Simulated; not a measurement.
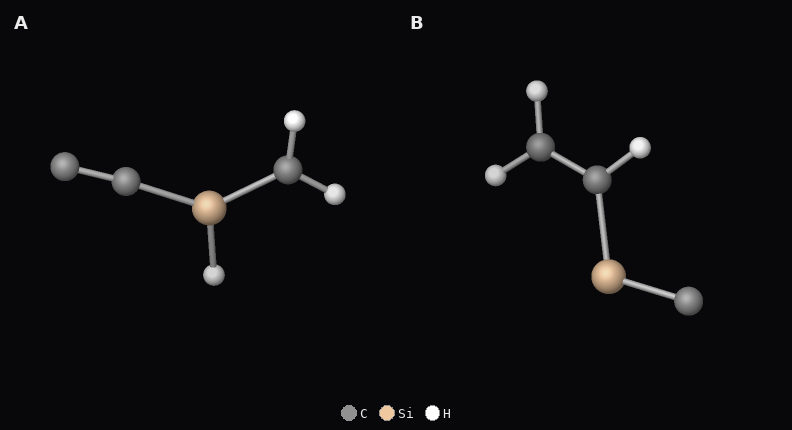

2 stationary structures of one formula. Charge −1, singlet. Geometries: PBE0-D4/def2-TZVPD. Electronic energies: B3LYP-D4/def2-TZVPPD, without zero-point energy. No frequency run is at hand to confirm each as a minimum. Each is one conformer, not always the lowest.

> Rank them by energy, lowest first.

A is lowest (Cs); B lies 52.4 kcal/mol above it (Cs).

Give E(B) − E(A) in kcal/mol at these levels too: PBE0-D4/def2-TZVPD; PBE-D4/def2-TZVPPD; PBE0-D4/def2-TZVPPD; RHF-CCSD(T) (frozen core)/def2-TZVPPD; B3LYP-D4/def2-TZVPPD; r2SCAN-D4/def2-TZVPPD; ωB97M-V/def2-TZVPPD.

```
                                level  E(B) − E(A) (kcal/mol)
                   PBE0-D4/def2-TZVPD                   +52.2
                   PBE-D4/def2-TZVPPD                   +47.5
                  PBE0-D4/def2-TZVPPD                   +52.1
RHF-CCSD(T) (frozen core)/def2-TZVPPD                   +48.7
                 B3LYP-D4/def2-TZVPPD                   +52.4
                r2SCAN-D4/def2-TZVPPD                   +52.9
                  ωB97M-V/def2-TZVPPD                   +55.6
```

Time and hardware: 14 timed runs behind this (inputs of 7 atoms) took 1.2 to 29 s of wall time each (median 2.3 s), on 2 threads of Intel Xeon 6975P-C. For example: PBE-D4/def2-TZVPPD (2 runs), 1.2 to 1.4 s each; CCSD(T)/def2-TZVPPD (2 runs), 25 to 29 s each. Each time covers all that its run computed. The hosts were shared, so the times are rough. The program was a development build.
